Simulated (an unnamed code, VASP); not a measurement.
# Cross-check of HAu16 (Au(100)) between VASP and the unnamed code

Wanted: the spread between two codes on one cell, functional and k mesh. The structure shown is the end of the VASP relaxation below.

Method: plane waves, with VASP 6.6.1 beside it; single point at PBEsol, in the unnamed code.

### Step 1. Starting point

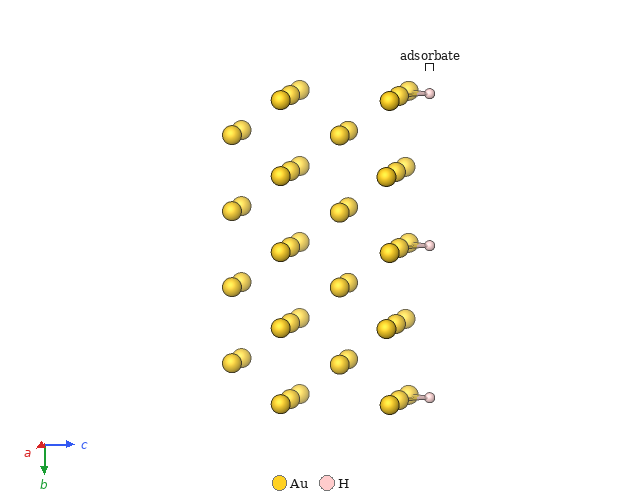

The cell as given, from the side, with the c axis across the page (gold yellow, hydrogen pink). 1×2×1 cells are drawn. Bonds to atoms that aren't drawn are left out. Some periodic images of atoms are drawn too.

The cell holds 17 atoms: 16 Au and 1 H. Its edges and angles: a = 5.773 Å, b = 5.773 Å, c = 21.123 Å, α = 90.0°, β = 90.0°, γ = 90.0°. It derives from Au. As first built, before any earlier steps moved the atoms: H over the bridge site of Au(100). Vacuum lies along c.

### Step 2. VASP: relaxation, PBEsol

This run makes the geometry at which the two programs are then compared.

Lines of VASP's logs that name or quote its potential files are left out.

INCAR reads:

```
SYSTEM = HAu16
PREC = Normal
ENCUT = 320
EDIFF = 1E-05
NELM = 120
ISMEAR = 1
SIGMA = 0.15
LREAL = Auto
ALGO = Fast
GGA = PS
NBANDS = 109
LASPH = .TRUE.
LORBIT = 11
LWAVE = .FALSE.
LCHARG = .FALSE.
KPAR = 2
NCORE = 2
IBRION = 2
NSW = 50
ISIF = 2
EDIFFG = -0.03
POTIM = 0.4
MAXMIX = 40
IDIPOL = 3
LDIPOL = .TRUE.
DIPOL = 0.5 0.5 0.511
```

POSCAR reads:

```
HAu16
1.0
    5.7727996902      0.0000000000      0.0000000000
    0.0000000000      5.7727996902      0.0000000000
    0.0000000000      0.0000000000     21.1229787111
Au H
16 1
Selective dynamics
Direct
    0.2500000000      0.2500000000      0.3550635600  F F F
    0.7500000000      0.2500000000      0.3550635600  F F F
    0.2500000000      0.7500000000      0.3550635600  F F F
    0.7500000000      0.7500000000      0.3550635600  F F F
    0.0000000000      0.0000000000      0.4516878500  F F F
    0.5000000000      0.0000000000      0.4516878500  F F F
    0.0000000000      0.5000000000      0.4516878500  F F F
    0.5000000000      0.5000000000      0.4516878500  F F F
    0.2500000000      0.2500000000      0.5490116100  T T T
    0.7500000000      0.2500000000      0.5490116100  T T T
    0.2500000000      0.7500000000      0.5490116100  T T T
    0.7500000000      0.7500000000      0.5490116100  T T T
    0.0000000000      0.0000000000      0.6443859000  T T T
    0.5000000000      0.0000000000      0.6443859000  T T T
    0.0000000000      0.5000000000      0.6443859000  T T T
    0.5000000000      0.5000000000      0.6443859000  T T T
    0.2500000000      0.0000000000      0.6940947900  T T T
```

KPOINTS reads:

```
Automatic mesh
0
Gamma
4 4 1
0 0 0
```

Potentials, in the order of the species: Au and H (PBE family, release 64).

On the command line:

```
> mpirun -np 4 vasp_std
```

Numbers of over 12 decimals in the logs are rounded to 6 here.

The log of the run:

```text
[banner, memory and clock lines left out]
running    4 mpi-ranks, on    1 nodes
 distrk:  each k-point on    2 cores,    2 groups
 distr:  one band on    2 cores,    1 groups

 POSCAR found type information on POSCAR AuH
 POSCAR found :  2 types and      17 ions
|                                                                             |
|               ----> ADVICE to this user running VASP <----                  |
|                                                                             |
|     You enforced a specific xc type in the INCAR file but a different       |
|     [... a line on the potential file left out ...]
|     I HOPE YOU KNOW WHAT YOU ARE DOING!                                     |
|                                                                             |

 LDA part: xc-table for (Slater+PW92), standard interpolation
 POSCAR, INCAR and KPOINTS ok, starting setup
 FFT: planning ... GRIDC
 FFT: planning ... GRID_SOFT
 FFT: planning ... GRID
 WAVECAR not read
 entering main loop
       N       E                     dE             d eps       ncg     rms          rms(c)
DAV:   1     0.965712239769E+03    0.96571E+03   -0.62017E+04  1978   0.954E+02
DAV:   2    -0.105241847166E+02   -0.97624E+03   -0.90130E+03  2335   0.241E+02
DAV:   3    -0.653900542111E+02   -0.54866E+02   -0.52922E+02  2188   0.542E+01
DAV:   4    -0.666925841238E+02   -0.13025E+01   -0.12964E+01  2364   0.844E+00
DAV:   5    -0.667310119651E+02   -0.38428E-01   -0.38386E-01  2346   0.141E+00    0.328E+01
RMM:   6    -0.614454674357E+02    0.52855E+01   -0.14368E+01  1967   0.121E+01    0.221E+01
RMM:   7    -0.617635503465E+02   -0.31808E+00   -0.36425E+00  1974   0.481E+00    0.843E+00
RMM:   8    -0.639327820230E+02   -0.21692E+01   -0.36149E+00  1983   0.395E+00    0.806E+00
RMM:   9    -0.611859142720E+02    0.27469E+01   -0.16210E+00  1977   0.286E+00    0.165E+00
RMM:  10    -0.611250896582E+02    0.60825E-01   -0.91379E-02  1979   0.888E-01    0.479E-01
RMM:  11    -0.611251573458E+02   -0.67688E-04   -0.18703E-02  1991   0.338E-01    0.360E-01
RMM:  12    -0.611250833525E+02    0.73993E-04   -0.25681E-03  2010   0.140E-01    0.209E-01
RMM:  13    -0.611255095911E+02   -0.42624E-03   -0.10539E-03  1994   0.891E-02    0.597E-02
RMM:  14    -0.611255613170E+02   -0.51726E-04   -0.24245E-04  2057   0.337E-02    0.287E-02
RMM:  15    -0.611256122887E+02   -0.50972E-04   -0.55071E-05  1453   0.164E-02    0.137E-02
RMM:  16    -0.611256614091E+02   -0.49120E-04   -0.17053E-05  1204   0.105E-02    0.510E-03
RMM:  17    -0.611256899801E+02   -0.28571E-04   -0.47487E-06  1170   0.506E-03    0.246E-03
RMM:  18    -0.611257194662E+02   -0.29486E-04   -0.23518E-06   906   0.336E-03    0.205E-03
RMM:  19    -0.611257362879E+02   -0.16822E-04   -0.10642E-06   689   0.258E-03    0.143E-03
RMM:  20    -0.611257486671E+02   -0.12379E-04   -0.10382E-06   742   0.258E-03    0.692E-04
RMM:  21    -0.611257524387E+02   -0.37716E-05   -0.43257E-07   512   0.202E-03
   1 F= -.61125752E+02 E0= -.61119628E+02  d E =-.611258E+02
[... from here on, the cycles between the ionic steps are left out ...]
   2 F= -.61145001E+02 E0= -.61139143E+02  d E =-.192488E-01
   6 F= -.61164259E+02 E0= -.61159651E+02  d E =-.492807E-02
   7 F= -.61165227E+02 E0= -.61160455E+02  d E =-.589570E-02
   8 F= -.61167877E+02 E0= -.61163480E+02  d E =-.265023E-02
   9 F= -.61168865E+02 E0= -.61164867E+02  d E =-.363785E-02
  10 F= -.61168786E+02 E0= -.61165247E+02  d E =0.788993E-04
  11 F= -.61168788E+02 E0= -.61165259E+02  d E =0.771349E-04
  12 F= -.61169524E+02 E0= -.61166107E+02  d E =-.736730E-03
  13 F= -.61169666E+02 E0= -.61166286E+02  d E =-.878641E-03
  14 F= -.61170043E+02 E0= -.61166769E+02  d E =-.376483E-03
 trial-energy change:   -0.000376  1 .order   -0.000322   -0.000719    0.000076
 step:   2.3048(harm=  2.2394)  dis= 0.00790  next Energy=   -61.170045 (dE=-0.379E-03)
 bond charge predicted
       N       E                     dE             d eps       ncg     rms          rms(c)
DAV:   1    -0.611700400502E+02   -0.22358E-05   -0.11919E-03  2084   0.876E-02    0.752E-03
RMM:   2    -0.611700431988E+02   -0.31486E-05   -0.11100E-05  1070   0.124E-02
  15 F= -.61170043E+02 E0= -.61166756E+02  d E =-.376817E-03
 curvature:  -1.67 expect dE=-0.179E-03 dE for cont linesearch -0.823E-05
 trial: gam= 0.22724 g(F)=  0.107E-03 g(S)=  0.000E+00 ort = 0.481E-04 (trialstep = 0.244E+01)
 search vector abs. value=  0.153E-03
 reached required accuracy - stopping structural energy minimisation
```

Hardware: 4 MPI ranks of Intel Xeon Platinum 8488C (Sapphire Rapids), shared host.

OUTCAR, selected parts (step 2):

```text
ion  position               nearest neighbor table
   1  0.250  0.250  0.355-   5 2.89   6 2.89   7 2.89   8 2.89   2 2.89   3 2.89   3 2.89   2 2.89

  LATTYP: Found a simple tetragonal cell.
 ALAT       =     5.7727996902
 C/A-ratio  =     3.6590527724

 Subroutine GETGRP returns: Found  4 space group operations
 (whereof  2 operations were pure point group operations)

The static configuration has the point symmetry C_1h.
 The point group associated with its full space group is C_2v.

 Found      9 irreducible k-points:

   k-points           NKPTS =      9   k-points in BZ     NKDIM =      9   number of bands    NBANDS=    109

   dimension x,y,z NGX =    28 NGY =   28 NGZ =   96
   dimension x,y,z NGXF=    56 NGYF=   56 NGZF=  192

   ENCUT  =  320.0 eV  23.52 Ry    4.85 a.u.   8.42  8.42 30.81*2*pi/ulx,y,z

   NELECT =     177.0000    total number of electrons

 k-points in reciprocal lattice and weights: Automatic mesh
   0.00000000  0.00000000  0.00000000       0.062
   0.25000000  0.00000000  0.00000000       0.125
   0.00000000  0.25000000  0.00000000       0.125
   0.50000000  0.00000000  0.00000000       0.062
   0.00000000  0.50000000  0.00000000       0.062
   0.25000000  0.25000000  0.00000000       0.250
   0.50000000  0.25000000  0.00000000       0.125
  -0.25000000  0.50000000  0.00000000       0.125
   0.50000000  0.50000000  0.00000000       0.062

 dipolmoment           0.000000      0.000000      0.001158 electrons x Angstroem

 average (electrostatic) potential at core
       1 -72.4667       2 -72.4460       3 -72.4667       4 -72.4460       5 -73.0116
       6 -73.0116       7 -72.9900       8 -72.9900       9 -72.9383      10 -73.0132
      11 -72.9383      12 -73.0132      13 -72.8299      14 -72.8299      15 -72.4996
      16 -72.4996      17 -35.9615

 E-fermi :   0.3643

 k-point     1 :       0.0000    0.0000    0.0000
  band No.  band energies     occupation
    ...
     86       0.0709      2.01838
     87       0.1297      2.04947
     88       0.1471      2.05979
     89       0.2253      2.03154
     90       0.3854      0.76426
     91       0.4651      0.10060
     92       0.4655      0.09833
     93       1.2894     -0.00000
     94       2.1656     -0.00000
     95       2.5193     -0.00000
    ...

 k-point     2 :       0.2500    0.0000    0.0000
  band No.  band energies     occupation
    ...
     83      -1.3553      2.00000
     84      -1.3446      2.00000
     85      -1.1990      2.00000
     86      -0.1867      2.00000
     87       0.2823      1.78941
     88       0.4359      0.28536
     89       0.4847      0.01843
     90       1.0780     -0.00000
     91       1.1224     -0.00000
     92       1.4983     -0.00000
    ...

 k-point     3 :       0.0000    0.2500    0.0000
  band No.  band energies     occupation
    ...
     83      -1.3566      2.00000
     84      -1.3186      2.00000
     85      -1.2098      2.00000
     86      -0.5229      2.00000
     87       0.2886      1.74494
     88       0.4193      0.42297
     89       0.4980     -0.01972
     90       0.8188     -0.00016
     91       1.1168     -0.00000
     92       1.6546     -0.00000
    ...

  Total      -15.0431762    -15.7933073     -2.3379831      0.0000000      0.0000000      0.0000000
  in kB      -34.2390722    -35.9464105     -5.3213744      0.0000000      0.0000000      0.0000000
  external PRESSURE =     -25.1689524 kB  Pullay stress =       0.0000000 kB

  energy-cutoff  :      320.00
  volume of cell :      703.93
      direct lattice vectors                 reciprocal lattice vectors
     5.772799690  0.000000000  0.000000000     0.173226173  0.000000000  0.000000000
     0.000000000  5.772799690  0.000000000     0.000000000  0.173226173  0.000000000
     0.000000000  0.000000000 21.122978711     0.000000000  0.000000000  0.047341808

 POSITION                                       TOTAL-FORCE (eV/Angst)
 -----------------------------------------------------------------------------------
      1.44320      1.44320      7.50000         0.000000     -0.012384      0.088950
      4.32960      1.44320      7.50000         0.000000      0.009895      0.049665
      1.44320      4.32960      7.50000         0.000000      0.012384      0.088950
      4.32960      4.32960      7.50000         0.000000     -0.009895      0.049665
      0.00000      0.00000      9.54099         0.028222     -0.000000     -0.085238
      2.88640      0.00000      9.54099        -0.028222     -0.000000     -0.085238
      0.00000      2.88640      9.54099        -0.171235     -0.000000     -0.087252
      2.88640      2.88640      9.54099         0.171235     -0.000000     -0.087252
      1.44320      1.43522     11.57049         0.000000      0.006680      0.014713
      4.32960      1.42024     11.61475         0.000000     -0.003727      0.017425
      1.44320      4.33758     11.57049         0.000000     -0.006680      0.014713
      4.32960      4.35256     11.61475         0.000000      0.003727      0.017425
      5.74019      0.00000     13.69854         0.028358     -0.000000      0.000030
      2.91901      0.00000     13.69854        -0.028358     -0.000000      0.000030
      5.77244      2.88640     13.58045        -0.000052     -0.000000      0.000115
      2.88676      2.88640     13.58045         0.000052     -0.000000      0.000115
      1.44320      0.00000     14.68445         0.000000     -0.000000      0.003185
 -----------------------------------------------------------------------------------
    total drift:                                0.000000      0.000000     -0.056090

  FREE ENERGIE OF THE ION-ELECTRON SYSTEM (eV)
  ---------------------------------------------------
  free  energy   TOTEN  =       -61.1700431988 eV

  energy  without entropy=      -61.1601817335  energy(sigma->0) =      -61.16675604

 reached required accuracy - stopping structural energy minimisation

 vacuum level on the upper side and lower side of the slab         5.483         5.460

 total charge
# of ion       s       p       d       tot
------------------------------------------
    1        0.556   0.240   8.763   9.559
    2        0.564   0.240   8.757   9.561
    3        0.556   0.240   8.763   9.559
    4        0.564   0.240   8.757   9.561
    5        0.526   0.352   8.747   9.626
    6        0.526   0.352   8.747   9.626
    7        0.523   0.346   8.752   9.621
    8        0.523   0.346   8.752   9.621
    9        0.528   0.344   8.758   9.630
   10        0.528   0.359   8.743   9.630
   11        0.528   0.344   8.758   9.630
   12        0.528   0.359   8.743   9.630
   13        0.572   0.320   8.720   9.613
   14        0.572   0.320   8.720   9.613
   15        0.556   0.250   8.766   9.572
   16        0.556   0.250   8.766   9.572
   17        0.487   0.021   0.000   0.508
--------------------------------------------------
tot          9.197   4.924 140.011 154.132

[... 3 further parts left out ...]
```

(Part 1 of 2 ends here.)

[Lines on the potential files, build, host, timing and source positions are cut from VASP's logs without a mark.]

[Logs are printed without paths, hosts, clocks, repeated set-up lines and the standing remarks that a program may print on its own settings, such as how far it seeks lower states.]

[Hosts, paths, dates, database ids (printed as entryN), source tags and the programs' standing remarks are cut or masked in the printed files.]
